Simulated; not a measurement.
**Single-point calculation of GdO**

- system: GdO (Fm-3m, 2 atoms in the cell)
- method: DFT, PBE, plane waves, PAW

The structure was made by a generator, so it may or may not be a known phase. The run did not end well. Figures and captions count atoms from 1; the log counts them from 0 in places.

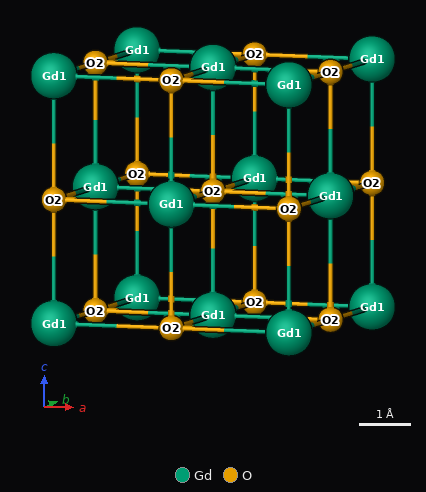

Fig. 1: The structure as given in the input (ball-and-stick view of the cell 4 times as large as that of the calculation, set on its symmetry axes, seen slightly off an axis; atoms are numbered from 1 in the order of the input). An atom can appear more than once, as a periodic image. Near neighbours in the periodic cell (some may lie outside the picture): Gd has 6 O at 2.45 Å; O has 6 Gd at 2.45 Å.

## Input
```yaml
crystal:
  lattice:
    - [0.0, 2.453062452, 2.453062452]
    - [2.453062452, 0.0, 2.453062452]
    - [2.453062452, 2.453062452, 0.0]
  atoms:
    - { symbol: Gd, position: [0.0, 0.0, 0.0], spin: 7.42 }
    - { symbol: O, position: [0.5, 0.5, 0.5] }
basis:
  ecutwfc: 420
kpoints:
  mp_grid: { grid: [20, 20, 20] }
hamiltonian:
  xc: pbe
scf:
  occupations: { method: gaussian, width: 0.1 }
  mixing: { algorithm: broyden, beta: 1.0, ndim: 1, preconditioner: none }
  max_iter: 80
output:
  forces: true
  eigenvalues: true
  stress: true
magnetization:
  spin_polarized: true
```

Command:
```bash
dft run input.yaml --threads 1 --pin off --max-ram 2560MiB --backend cpu --events-out ev --progress --plain --runs-dir out
```

## The program's output
```
Engine: dft, x86_64-unknown-linux-gnu
Pseudopotentials: kind: paw
Pseudopotential: Gd, paw, valence charge 18, recommended cutoff 420 eV (normal), Gd.paw
Pseudopotential: O, paw, valence charge 6, recommended cutoff 420 eV (normal), O.paw
Functional definition: PBE
  parameter kappa = 0.804
  parameter beta = 0.06672455060314922
  exchange = pbe_x(kappa = kappa, mu = beta*pi^2/3)
  correlation = pbe_c(beta = beta)
Crystal: 2 atoms, lattice volume = 29.523 Å³
Basis set: ecut = 420 eV, 561 PW (Γ), exchange–correlation on 48×48×48 points (8 copies of the dense FFT grid, shifted against one another)
Bands: 20, of which v1, the nominal top of the filled ones, is band 12 counted from 1 (11 counted from 0)
Symmetry: 48 space group operations
Space group: Fm-3m (ITA 225), of the structure as read, at distance tolerance 3.1e-5 Å
Magnetic group: BNS 225.116 (UNI 1618), of the structure as read, at distance tolerance 3.1e-5 Å
k-points: 256 of 8000
Non-local potential: Gd, projectors of the file, l = 0: 3, l = 1: 2, l = 2: 2, l = 3: 3
Non-local potential: O, projectors of the file, l = 0: 2, l = 1: 2, l = 2: 1
PAW form: soft (Blöchl's): semilocal exchange-correlation on the pseudo side does not see the compensation charge
PAW one-centre angular grid: Gd, 590 points (default); XC on 64 Gauss nodes
PAW one-centre angular grid: O, 110 points (default); XC on 64 Gauss nodes
Initial density: superposition of atomic densities (chi_scale 0.1, normalization cell, long waves kept (reshape's long-wave potential 0.00 eV rms))
Starting moments: Σ|m| = 7.42 μB on 1 of 2 sites
Initial wavefunctions: pseudopotential atomic-orbital guess
Functional: x = pbe(κ = 0.804, μ = 0.2195149727645171), c = pbe(β = 0.06672455060314922)
SCF iter   1: F=—  HF=-9903.455931 eV  |F-HF|=—  |Δ(HF+E_count)|=         —  Δρ=6.85e-2 (↑6.85e-2 ↓5.69e-2)  dr2=4.06e0  dr2_m=9.13e-2  M=6.736 μB ∫|m|=6.856 μB  β_m=1.00  ethr=3.10e-3  ⟨swp⟩=5.3  Hψ=40814  notcnv=0
Mixer restart at iter 1: flushing history
SCF iter   2: F=—  HF=-9910.070718 eV  |F-HF|=—  |Δ(HF+E_count)|=    6.61e0  Δρ=1.64e-1 (↑1.64e-1 ↓1.56e-1)  dr2=2.76e1  dr2_m=8.25e-3  M=6.836 μB ∫|m|=6.854 μB  β_m=1.00  ethr=3.10e-3  ⟨swp⟩=4.1  Hψ=34667  notcnv=0  defer=491  κ⁻¹=1.0e0(r=1)
SCF iter   3: F=—  HF=-9902.770929 eV  |F-HF|=—  |Δ(HF+E_count)|=    7.30e0  Δρ=1.05e-2 (↑1.05e-2 ↓9.55e-3)  dr2=8.45e-2  dr2_m=1.50e-2  M=6.732 μB ∫|m|=6.801 μB  β_m=1.00  ethr=3.10e-3  ⟨swp⟩=4.1  Hψ=31758  notcnv=0  defer=580  κ⁻¹=1.0e0(r=1)
SCF iter   4: F=—  HF=-9902.782691 eV  |F-HF|=—  |Δ(HF+E_count)|=   1.18e-2  Δρ=9.01e-3 (↑7.95e-3 ↓9.01e-3)  dr2=6.08e-2  dr2_m=2.81e-4  M=6.736 μB ∫|m|=6.803 μB  β_m=1.00  ethr=3.52e-4  ⟨swp⟩=2.5  Hψ=25690  notcnv=0  defer=647  κ⁻¹=1.0e0(r=1)
SCF iter   5: F=—  HF=-9902.821034 eV  |F-HF|=—  |Δ(HF+E_count)|=   3.83e-2  Δρ=1.30e-2 (↑1.30e-2 ↓9.37e-3)  dr2=1.47e-1  dr2_m=1.90e-3  M=6.714 μB ∫|m|=6.789 μB  β_m=1.00  ethr=2.53e-4  ⟨swp⟩=2.8  Hψ=25262  notcnv=0  defer=653  κ⁻¹=1.0e0(r=1)
SCF iter   6: F=—  HF=-9902.795592 eV  |F-HF|=—  |Δ(HF+E_count)|=   2.54e-2  Δρ=1.15e-2 (↑1.15e-2 ↓1.03e-2)  dr2=1.17e-1  dr2_m=9.13e-4  M=6.731 μB ∫|m|=6.797 μB  β_m=1.00  ethr=2.53e-4  ⟨swp⟩=2.5  Hψ=22665  notcnv=0  defer=670  κ⁻¹=1.0e0(r=1)
SCF iter   7: F=—  HF=-9902.820679 eV  |F-HF|=—  |Δ(HF+E_count)|=   2.51e-2  Δρ=1.24e-2 (↑1.24e-2 ↓1.04e-2)  dr2=1.20e-1  dr2_m=5.49e-4  M=6.745 μB ∫|m|=6.812 μB  β_m=1.00  ethr=2.53e-4  ⟨swp⟩=2.5  Hψ=24307  notcnv=0  defer=658  κ⁻¹=1.0e0(r=1)
SCF iter   8: F=—  HF=-9902.844726 eV  |F-HF|=—  |Δ(HF+E_count)|=   2.40e-2  Δρ=1.64e-2 (↑1.64e-2 ↓1.45e-2)  dr2=2.81e-1  dr2_m=6.83e-4  M=6.721 μB ∫|m|=6.797 μB  β_m=1.00  ethr=2.53e-4  ⟨swp⟩=3.3  Hψ=25483  notcnv=0  defer=675  κ⁻¹=1.0e0(r=1)
SCF iter   9: F=—  HF=-9902.864685 eV  |F-HF|=—  |Δ(HF+E_count)|=   2.00e-2  Δρ=1.95e-2 (↑1.95e-2 ↓1.80e-2)  dr2=3.33e-1  dr2_m=9.97e-4  M=6.735 μB ∫|m|=6.799 μB  β_m=1.00  ethr=2.53e-4  ⟨swp⟩=2.6  Hψ=22807  notcnv=0  defer=697  κ⁻¹=1.0e0(r=1)
SCF iter  10: F=—  HF=-9902.880302 eV  |F-HF|=—  |Δ(HF+E_count)|=   1.56e-2  Δρ=1.73e-2 (↑1.73e-2 ↓1.27e-2)  dr2=2.29e-1  dr2_m=1.84e-3  M=6.757 μB ∫|m|=6.820 μB  β_m=1.00  ethr=2.53e-4  ⟨swp⟩=3.6  Hψ=28032  notcnv=0  defer=611  κ⁻¹=1.0e0(r=1)
SCF iter  11: F=—  HF=-9903.012844 eV  |F-HF|=—  |Δ(HF+E_count)|=   1.33e-1  Δρ=3.00e-2 (↑3.00e-2 ↓2.82e-2)  dr2=1.00e0  dr2_m=6.66e-4  M=6.715 μB ∫|m|=6.795 μB  β_m=1.00  ethr=2.53e-4  ⟨swp⟩=3.9  Hψ=31135  notcnv=0  defer=611  κ⁻¹=1.0e0(r=1)
SCF iter  12: F=—  HF=-9902.924219 eV  |F-HF|=—  |Δ(HF+E_count)|=   8.86e-2  Δρ=2.29e-2 (↑2.29e-2 ↓1.99e-2)  dr2=4.09e-1  dr2_m=1.95e-3  M=6.729 μB ∫|m|=6.794 μB  β_m=1.00  ethr=2.53e-4  ⟨swp⟩=2.7  Hψ=24282  notcnv=0  defer=703  κ⁻¹=1.0e0(r=1)
SCF iter  13: F=—  HF=-9903.099739 eV  |F-HF|=—  |Δ(HF+E_count)|=   1.76e-1  Δρ=3.00e-2 (↑3.00e-2 ↓2.08e-2)  dr2=6.69e-1  dr2_m=6.78e-3  M=6.766 μB ∫|m|=6.825 μB  β_m=1.00  ethr=2.53e-4  ⟨swp⟩=3.7  Hψ=31430  notcnv=0  defer=544  κ⁻¹=1.0e0(r=1)
SCF iter  14: F=—  HF=-9903.086084 eV  |F-HF|=—  |Δ(HF+E_count)|=   1.37e-2  Δρ=3.64e-2 (↑3.64e-2 ↓3.51e-2)  dr2=1.47e0  dr2_m=2.92e-4  M=6.722 μB ∫|m|=6.803 μB  β_m=1.00  ethr=2.53e-4  ⟨swp⟩=3.7  Hψ=31493  notcnv=0  defer=542  κ⁻¹=1.0e0(r=1)
SCF iter  15: F=—  HF=-9903.232703 eV  |F-HF|=—  |Δ(HF+E_count)|=   1.47e-1  Δρ=3.81e-2 (↑3.81e-2 ↓3.30e-2)  dr2=1.12e0  dr2_m=5.22e-3  M=6.711 μB ∫|m|=6.778 μB  β_m=1.00  ethr=2.53e-4  ⟨swp⟩=3.2  Hψ=27669  notcnv=0  defer=718  κ⁻¹=1.0e0(r=1)
SCF iter  16: F=—  HF=-9903.401130 eV  |F-HF|=—  |Δ(HF+E_count)|=   1.68e-1  Δρ=4.29e-2 (↑4.29e-2 ↓3.08e-2)  dr2=1.53e0  dr2_m=1.28e-2  M=6.770 μB ∫|m|=6.826 μB  β_m=1.00  ethr=2.53e-4  ⟨swp⟩=4.3  Hψ=34183  notcnv=0  defer=513  κ⁻¹=1.0e0(r=1)
SCF iter  17: F=—  HF=-9903.810347 eV  |F-HF|=—  |Δ(HF+E_count)|=   4.09e-1  Δρ=6.75e-2 (↑6.75e-2 ↓6.58e-2)  dr2=5.04e0  dr2_m=2.74e-4  M=6.710 μB ∫|m|=6.804 μB  β_m=1.00  ethr=2.53e-4  ⟨swp⟩=4.2  Hψ=34662  notcnv=0  defer=602  κ⁻¹=1.0e0(r=1)
SCF iter  18: F=—  HF=-9903.655299 eV  |F-HF|=—  |Δ(HF+E_count)|=   1.55e-1  Δρ=4.93e-2 (↑4.93e-2 ↓4.07e-2)  dr2=1.80e0  dr2_m=9.99e-3  M=6.680 μB ∫|m|=6.749 μB  β_m=1.00  ethr=2.53e-4  ⟨swp⟩=3.4  Hψ=31359  notcnv=0  defer=751  κ⁻¹=1.0e0(r=1)
SCF iter  19: F=—  HF=-9904.773136 eV  |F-HF|=—  |Δ(HF+E_count)|=    1.12e0  Δρ=8.02e-2 (↑8.02e-2 ↓5.23e-2)  dr2=4.98e0  dr2_m=6.87e-2  M=6.757 μB ∫|m|=6.796 μB  β_m=1.00  ethr=2.53e-4  ⟨swp⟩=4.7  Hψ=37952  notcnv=0  defer=495  κ⁻¹=1.0e0(r=1)
SCF iter  20: F=—  HF=-9904.165729 eV  |F-HF|=—  |Δ(HF+E_count)|=   6.07e-1  Δρ=7.80e-2 (↑7.80e-2 ↓7.62e-2)  dr2=6.46e0  dr2_m=5.58e-4  M=6.713 μB ∫|m|=6.809 μB  β_m=1.00  ethr=2.53e-4  ⟨swp⟩=4.2  Hψ=36774  notcnv=0  defer=636  κ⁻¹=1.0e0(r=1)
SCF iter  21: F=—  HF=-9905.227314 eV  |F-HF|=—  |Δ(HF+E_count)|=    1.06e0  Δρ=8.18e-2 (↑8.18e-2 ↓6.85e-2)  dr2=5.03e0  dr2_m=2.42e-2  M=6.615 μB ∫|m|=6.682 μB  β_m=1.00  ethr=2.53e-4  ⟨swp⟩=4.3  Hψ=37448  notcnv=0  defer=738  κ⁻¹=1.0e0(r=1)
SCF iter  22: F=—  HF=-9905.983001 eV  |F-HF|=—  |Δ(HF+E_count)|=   7.56e-1  Δρ=1.06e-1 (↑1.06e-1 ↓7.82e-2)  dr2=9.80e0  dr2_m=8.45e-2  M=6.747 μB ∫|m|=6.782 μB  β_m=1.00  ethr=2.53e-4  ⟨swp⟩=6.0  Hψ=43606  notcnv=0  defer=432  κ⁻¹=1.0e0(r=1)
SCF iter  23: F=—  HF=-9907.103877 eV  |F-HF|=—  |Δ(HF+E_count)|=    1.12e0  Δρ=1.37e-1 (↑1.37e-1 ↓1.33e-1)  dr2=2.02e1  dr2_m=2.26e-3  M=6.677 μB ∫|m|=6.813 μB  β_m=1.00  ethr=2.53e-4  ⟨swp⟩=4.8  Hψ=38565  notcnv=0  defer=614  κ⁻¹=1.0e0(r=1)
SCF iter  24: F=—  HF=-9907.320507 eV  |F-HF|=—  |Δ(HF+E_count)|=   2.17e-1  Δρ=1.07e-1 (↑1.07e-1 ↓9.05e-2)  dr2=8.92e0  dr2_m=3.62e-2  M=6.524 μB ∫|m|=6.601 μB  β_m=1.00  ethr=2.53e-4  ⟨swp⟩=4.5  Hψ=40280  notcnv=0  defer=771  κ⁻¹=1.0e0(r=1)
SCF iter  25: F=—  HF=-9912.521842 eV  |F-HF|=—  |Δ(HF+E_count)|=    5.20e0  Δρ=2.27e-1 (↑2.27e-1 ↓1.01e-1)  dr2=2.86e1  dr2_m=1.69e0  M=6.450 μB ∫|m|=6.450 μB  β_m=1.00  ethr=2.53e-4  ⟨swp⟩=9.1  Hψ=55501  notcnv=0  defer=683  κ⁻¹=1.0e0(r=1)
SCF iter  26: F=—  HF=-9908.396498 eV  |F-HF|=—  |Δ(HF+E_count)|=    4.13e0  Δρ=1.52e-1 (↑1.52e-1 ↓1.50e-1)  dr2=2.40e1  dr2_m=6.23e-2  M=6.655 μB ∫|m|=6.791 μB  β_m=1.00  ethr=2.53e-4  ⟨swp⟩=6.3  Hψ=46650  notcnv=0  defer=676  κ⁻¹=1.0e0(r=1)
SCF iter  27: F=—  HF=-9914.600797 eV  |F-HF|=—  |Δ(HF+E_count)|=    6.20e0  Δρ=1.90e-1 (↑1.90e-1 ↓1.43e-1)  dr2=2.49e1  dr2_m=2.41e-1  M=6.340 μB ∫|m|=6.419 μB  β_m=1.00  ethr=2.53e-4  ⟨swp⟩=6.0  Hψ=45503  notcnv=0  defer=751  κ⁻¹=1.0e0(r=1)
SCF iter  28: F=—  HF=-9913.727979 eV  |F-HF|=—  |Δ(HF+E_count)|=   8.73e-1  Δρ=2.46e-1 (↑2.46e-1 ↓1.25e-1)  dr2=3.71e1  dr2_m=1.76e0  M=6.337 μB ∫|m|=6.337 μB  β_m=1.00  ethr=2.53e-4  ⟨swp⟩=9.4  Hψ=56162  notcnv=0  defer=892  κ⁻¹=1.0e0(r=1)
SCF iter  29: F=—  HF=-9921.062406 eV  |F-HF|=—  |Δ(HF+E_count)|=    7.33e0  Δρ=2.74e-1 (↑2.74e-1 ↓2.62e-1)  dr2=8.35e1  dr2_m=1.53e-1  M=6.462 μB ∫|m|=6.763 μB  β_m=1.00  ethr=2.53e-4  ⟨swp⟩=7.0  Hψ=49315  notcnv=0  defer=625  κ⁻¹=1.0e0(r=1)
SCF iter  30: F=—  HF=-9918.679953 eV  |F-HF|=—  |Δ(HF+E_count)|=    2.38e0  Δρ=2.28e-1 (↑2.28e-1 ↓1.52e-1)  dr2=3.28e1  dr2_m=5.31e-1  M=6.205 μB ∫|m|=6.301 μB  β_m=1.00  ethr=2.53e-4  ⟨swp⟩=6.6  Hψ=52061  notcnv=0  defer=793  κ⁻¹=1.0e0(r=1)
SCF iter  31: F=—  HF=-9909.767829 eV  |F-HF|=—  |Δ(HF+E_count)|=    8.91e0  Δρ=7.33e-1 (↑7.33e-1 ↓1.63e-1)  dr2=1.70e2  dr2_m=3.73e1  M=2.257 μB ∫|m|=2.332 μB  β_m=1.00  ethr=2.53e-4  ⟨swp⟩=11.9  Hψ=62466  notcnv=0  defer=1446  κ⁻¹=1.0e0(r=1)
SCF iter  32: F=—  HF=-9922.998950 eV  |F-HF|=—  |Δ(HF+E_count)|=    1.32e1  Δρ=2.85e-1 (↑2.82e-1 ↓2.85e-1)  dr2=8.53e1  dr2_m=1.83e0  M=6.341 μB ∫|m|=6.645 μB  ethr=4.17e-6  ⟨swp⟩=8.8  Hψ=137822  notcnv=0
Mixer restart at iter 32: flushing history
iteration 32: the SCF's residuals had fallen too slowly under its mixing. It goes on by minimising its free energy, and can end on another state than longer mixing would; under `scf.algorithm: density_mixing` no SCF does so, but by `scf.convergence.dm_fallback`
SCF iter  33: F=—  HF=-9931.051393 eV  |F-HF|=—  |Δ(HF+E_count)|=    8.05e0  Δρ=3.37e-1 (↑3.08e-1 ↓3.37e-1)  dr2=8.45e1  dr2_m=3.47e0  M=7.326 μB ∫|m|=7.326 μB  ethr=4.17e-6  ⟨swp⟩=6.2  Hψ=115521  notcnv=0
```

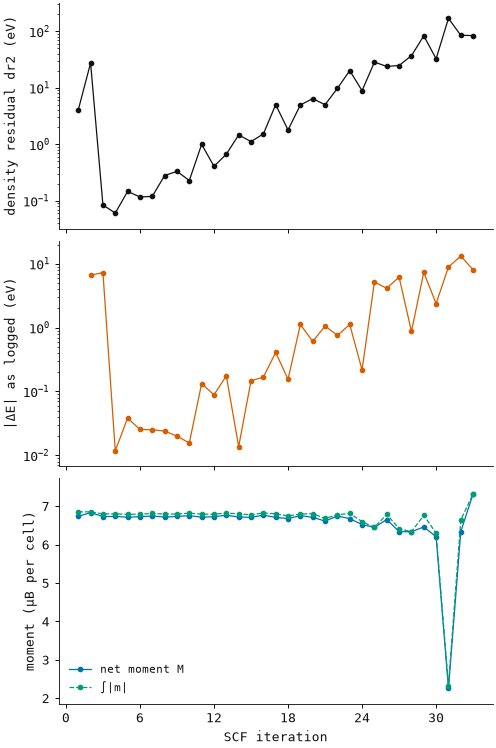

Fig. 2: Convergence of the self-consistent field: density residual dr2, size of the energy change and magnetic moment against the SCF iteration. The run ended after 33 iterations. The net moment doesn't settle. Over the last steps it still swings between 2.3 and 7.3 μB per cell.

## Outcome

- outcome: stopped at the time limit
- space group (tolerance 0.01 Å): Fm-3m (225)
- hardware: 1 thread of Intel Xeon @ 2.50GHz (Skylake/Cascade Lake), 189 GiB of memory available, shared host
- wall time: 4 min
- peak memory: 0.81 GiB

## What went wrong

A setting was made wrong on purpose: mixing far too strong (`scf.mixing`). Undamped mixing lets the charge slosh. The run was cut off by its time limit, so the output is incomplete.
